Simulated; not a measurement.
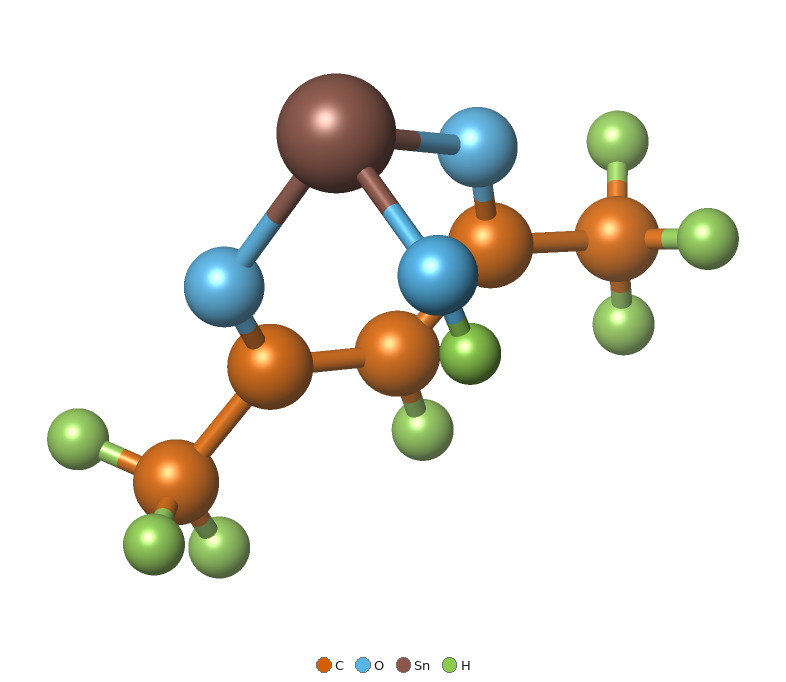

Starting geometry of the run.

The calculation was set up as follows.

```yaml
crystal:
  periodic: [false, false, false]
  atoms:
    - {symbol: C, position_ang: [2.244316, -1.225073, -0.608309]}
    - {symbol: C, position_ang: [1.238678, -0.307076, 0.014338]}
    - {symbol: C, position_ang: [0.008188, -0.111339, -0.619585]}
    - {symbol: C, position_ang: [-0.977757, 0.793756, -0.215844]}
    - {symbol: C, position_ang: [-2.193848, 0.979335, -1.069315]}
    - {symbol: O, position_ang: [-0.938804, 1.510426, 0.830301]}
    - {symbol: Sn, position_ang: [0.388128, 1.313790, 2.537491]}
    - {symbol: O, position_ang: [-0.502399, -0.348737, 3.160561]}
    - {symbol: O, position_ang: [1.609003, 0.245020, 1.094900]}
    - {symbol: H, position_ang: [1.889677, -1.667473, -1.537827]}
    - {symbol: H, position_ang: [2.491329, -2.016259, 0.103850]}
    - {symbol: H, position_ang: [3.164681, -0.667167, -0.797146]}
    - {symbol: H, position_ang: [-0.165431, -0.653020, -1.538359]}
    - {symbol: H, position_ang: [-2.264868, 2.029732, -1.361809]}
    - {symbol: H, position_ang: [-2.180679, 0.353594, -1.960225]}
    - {symbol: H, position_ang: [-3.082429, 0.752943, -0.474958]}
    - {symbol: H, position_ang: [-0.746788, -0.982953, 2.482136]}
basis:
  gaussian: {orbitals: def2-SVP}
hamiltonian: {xc: {name: PBE}, dispersion: d3bjatm}
md: {timestep: 1 fs, n_steps: 20, ensemble: nve, temperature: 500, initial_velocities: maxwell_boltzmann, seed: 363}
```

It was started with:

```sh
dft run in.yaml --threads 4 --pin off --events-out ev --progress --plain --max-ram 66560MiB --backend cuda --devices 0, --max-vram 37GiB
```

Output (its end):

```
mean field -17267.78920685 eV, -634.5795488240 hartree, gradient 2.6e-5 eV, S^2 0.000000; 1 other end points of the search recorded, 0 dependent functions left out
the calculation of the forces begins
reference -17267.78925482 eV, -634.5795505867 hartree; 42, 42 occupied and 136, 136 virtual orbitals, 1974 factors
md step    20: t =    20.00 fs  T =   294.9 K  F+E_penalty+E_count = -17268.23952564 eV  E_kin = 0.571739 eV  conserved = -17267.66778694 eV  (37 SCF iters, 3 dispersion substeps)
Total energy: -17268.23957361 eV, -634.5960994968 hartree
Atom 0 at     2.349205    -1.246811    -0.669661 Å, force    -0.713088     1.086066     3.051761 eV/Å
Atom 1 at     1.295639    -0.314403     0.038210 Å, force    -0.892490    -1.285431    -2.151884 eV/Å
Atom 2 at     0.024934    -0.143089    -0.647782 Å, force     0.259896     1.258646     0.997781 eV/Å
Atom 3 at    -0.992098     0.818978    -0.279419 Å, force    -1.006314    -0.190525     0.547390 eV/Å
Atom 4 at    -2.367214     0.982227    -1.055449 Å, force     2.033123     0.434469    -0.556894 eV/Å
Atom 5 at    -0.948412     1.603559     0.759355 Å, force     0.394886    -0.698536    -0.793063 eV/Å
Atom 6 at     0.394338     1.329942     2.550481 Å, force    -0.649533    -0.446391     0.305241 eV/Å
Atom 7 at    -0.539800    -0.422532     3.157133 Å, force     0.683751    -1.184488    -1.599907 eV/Å
Atom 8 at     1.604345     0.144169     1.169507 Å, force     0.730652     0.398563     0.606829 eV/Å
Atom 9 at     1.907593    -1.693520    -1.510781 Å, force    -0.464620    -0.663637    -1.944221 eV/Å
Atom 10 at     2.612263    -2.057230     0.047322 Å, force    -0.033304     0.105247     0.004780 eV/Å
Atom 11 at     3.268592    -0.679388    -0.816314 Å, force     0.414022     0.260289    -0.477123 eV/Å
Atom 12 at    -0.085135    -0.690640    -1.580389 Å, force    -0.207668    -0.147161    -0.335411 eV/Å
Atom 13 at    -2.278970     1.917518    -1.681911 Å, force    -0.080521    -0.237810     0.501726 eV/Å
Atom 14 at    -2.545955     0.202079    -1.812495 Å, force    -0.078452    -0.411583     0.157794 eV/Å
Atom 15 at    -3.208720     1.114662    -0.358596 Å, force     0.029253    -0.103444     0.180212 eV/Å
Atom 16 at    -0.366926    -1.182776     2.470189 Å, force    -0.419593     1.825726     1.504990 eV/Å
Dipole moment:     0.203168    -0.083396    -0.656448 e Å
```

The calculation finished and met its thresholds.

Time and hardware: the run behind this (17 atoms in its input) needed 40 s of wall time on one NVIDIA H100 GPU, with 4 threads of AMD EPYC 7R13. The host and GPU were shared with other jobs. The program was a development build.
